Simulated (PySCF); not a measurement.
**C₃H₁₃ClSi₄: density, localisation and related maps**

Input file:

```
{"job": {"kind": "nmr", "xc": "PBE0", "basis": "pcSseg-1"}, "charge": 0, "multiplicity": 1}
C     -3.215062    -0.314327    -0.249473
C     -1.722006    -0.442132    -0.001295
Cl    -0.855370     0.021337    -1.512470
C     -1.225932     0.411262     1.143840
Si     0.689672     0.402615     1.332828
Si     1.793162    -1.505124     0.469643
Si     2.862912    -0.140076    -1.124071
Si     1.867400     1.777842    -0.186730
H     -3.522882    -0.926894    -1.094017
H     -3.757703    -0.642565     0.635209
H     -3.477908     0.721351    -0.455103
H     -1.453516    -1.489162     0.163817
H     -1.698700     0.039489     2.054497
H     -1.578807     1.434363     1.002607
H      0.836907     0.700803     2.774123
H      2.677488    -2.177781     1.432566
H      0.960003    -2.615981    -0.016272
H      2.552924    -0.428573    -2.529059
H      4.333156    -0.177431    -1.101149
H      2.817638     2.687324     0.473813
H      1.107703     2.680602    -1.059074
```

Command:

```sh
OMP_NUM_THREADS=1 python probes_run.py task.json out
```

Geometry: GFN2-xTB.

All numbers below come from PySCF, PBE0/pcSseg-1, SCF density, gas phase, non-relativistic.

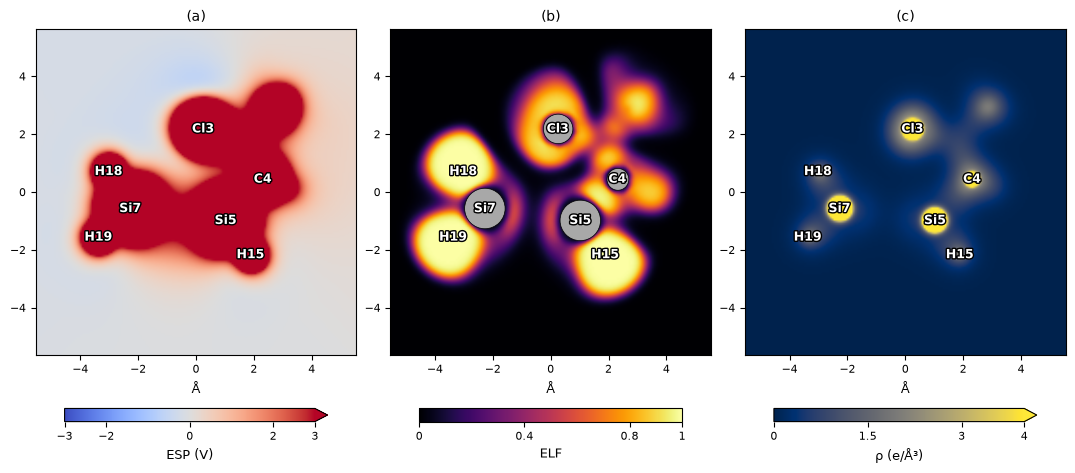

Figure 1. (a) electrostatic potential; (b) electron localisation function; (c) electron density on the plane of atoms H18, Si7 and H19. Grey discs cover the atomic cores in the ELF map.

> Describe what can be read from this map.

The plane passes through Cl, C, Si and H nuclei. C–Si (1.92 Å): the density is about 0.87 e/Å³ at the midpoint; the ELF peaks at about 0.95 between the atoms; localised, covalent bonding. Si–H (1.48 Å): the density is about 0.78 e/Å³ at the midpoint; the ELF climbs to about 1 towards the hydrogen, as it does in any bond to H. The ELF also peaks beside Cl3, away from the bonds: lone-pair regions. In this plane, outside the dense part of the molecule, the potential is most negative (−0.6 V) near Cl3.

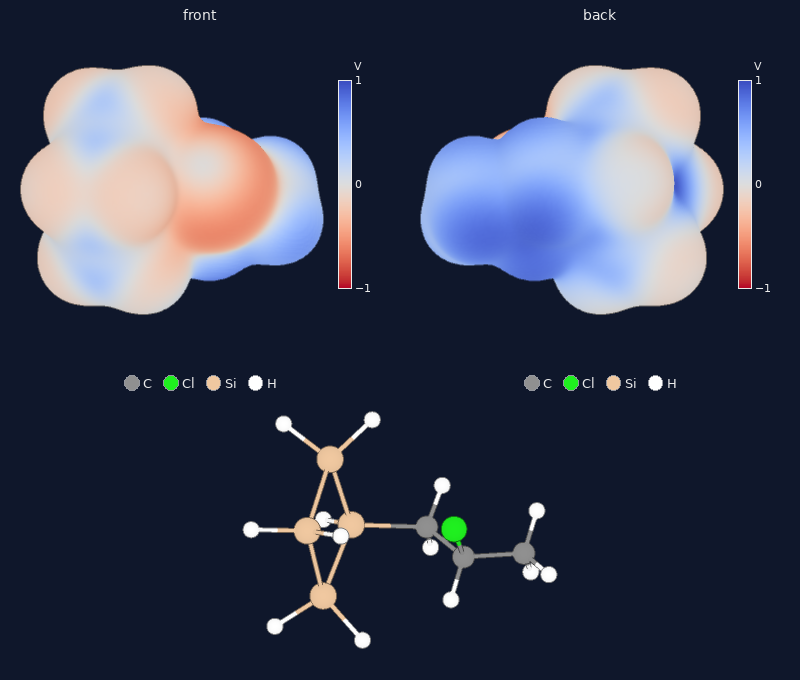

Figure 2. The electrostatic potential painted on the density surface at 0.001 e/bohr³, seen from the front and from behind; red is negative and blue positive. The bare structure is drawn below in the same view.

> Where is the surface potential most negative and most positive?

The most negative region (about −0.6 V, or −14 kcal/mol for a unit charge) lies over Cl3, the most positive (about +0.9 V, or +21 kcal/mol for a unit charge) over the C, H and Si atoms.

Timing: the PBE0/pcSseg-1 NMR shielding run behind this (21 atoms in its input) needed 2.1 min of wall time on one thread of Arm Neoverse N1, with a peak memory of 1.1 GiB. The host was shared with other jobs, which can slow a run.
